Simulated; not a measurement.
C2H7B

```xyz
10

B    -0.0003   -0.0864   -0.0726
H    -0.0023   -0.2761    1.1303
C     1.3776    0.0919   -0.7878
H     1.7760   -0.9387   -0.8916
H     1.3295    0.5188   -1.8010
H     2.1253    0.6298   -0.1848
C    -1.3764   -0.0378   -0.8116
H    -2.1169   -0.7489   -0.4136
H    -1.7876    0.9666   -0.5809
H    -1.3249   -0.1191   -1.9078
```

Computed with RKS PBE0-D4/def2-SVP.

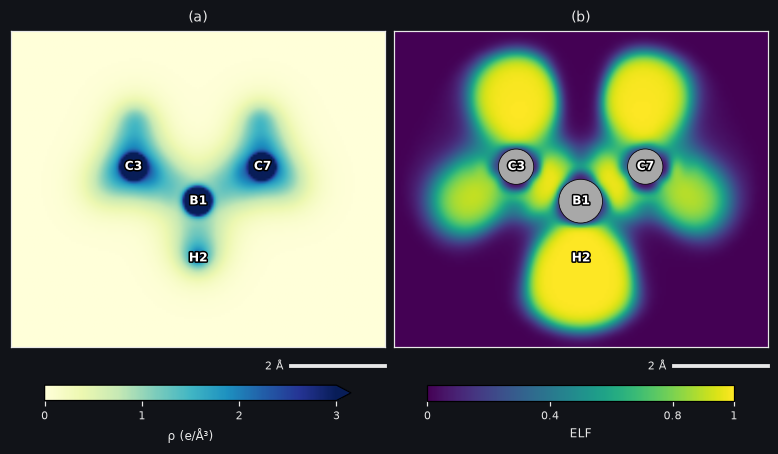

Figure 1. (a) total electron density; (b) electron localisation function on the plane of atoms H2, B1 and C7. Grey discs cover the atomic cores in the ELF map.

**Describe what can be read from this map.**

- The section cuts through B, H and C sites.
- C–B (1.56 Å): ρ at the midpoint is about 1.4 e/Å³; the ELF peaks at about 1 between the atoms; a shared electron pair.
- B–H (1.22 Å): ρ at the midpoint is about 1.2 e/Å³; the ELF climbs to about 1 towards the hydrogen, as it does in any bond to H; an ordinary covalent bond to hydrogen.

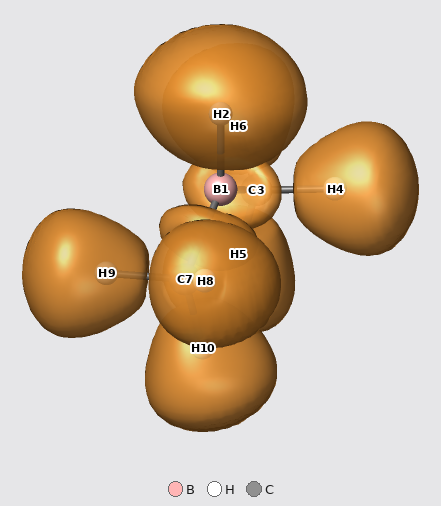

Figure 2. Isosurface of the ELF at 0.8 (orange), seen at an oblique angle. Only the valence region is drawn (cores and ρ < 0.01 e/Å³ removed).

**Describe the localisation domains.**

The surface consists of two regions between bonded B–C atoms (shared pairs) and seven regions around hydrogen nuclei. Profiles from the grid: C–H (1.10 Å): the ELF climbs to about 1 towards the hydrogen (an ordinary covalent bond to hydrogen).

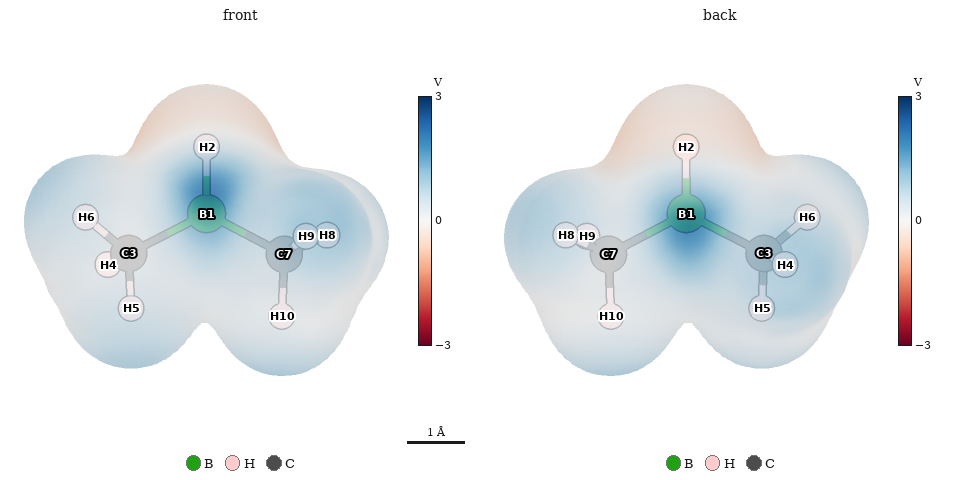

Figure 3. The molecular electrostatic potential painted on the density surface at 0.004 e/bohr³, seen from the front and from behind; red is negative and blue positive.

**Where is the surface potential most negative and most positive?**

The most negative region (about −0.5 V, or −12 kcal/mol for a unit charge) lies over H2, the most positive (about +2.0 V, or +46 kcal/mol for a unit charge) over B1.

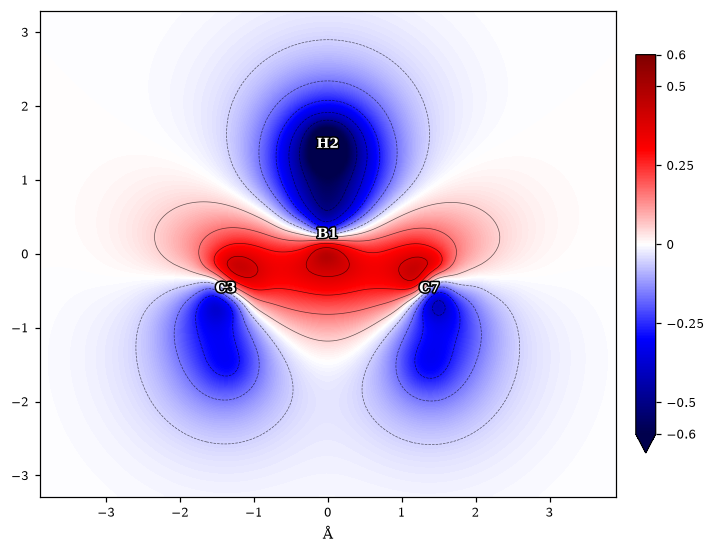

Figure 4. One frontier orbital on the plane of atoms C3, B1 and C7 (values in Å⁻³ᐟ²; the overall sign is arbitrary).

**Which orbital is it: HOMO or LUMO?**

The HOMO, at −8.54 eV. Its weight (Hirshfeld) is mainly on H2 (about 30 %), B1 (about 30 %), C3 (about 15 %) and C7 (about 15 %).

Cost: the PBE0-D4/def2-SVP relaxation behind this (10 atoms in its input) needed 31 s (wall time) on one thread of Arm Neoverse V1, with a peak memory of 0.12 GiB. Launch command: `dft run input.yaml --threads 1 --pin off --max-ram 2048MiB --backend cpu --events-out ev --progress --plain --runs-dir out`. The host was shared, and the program was a development build.
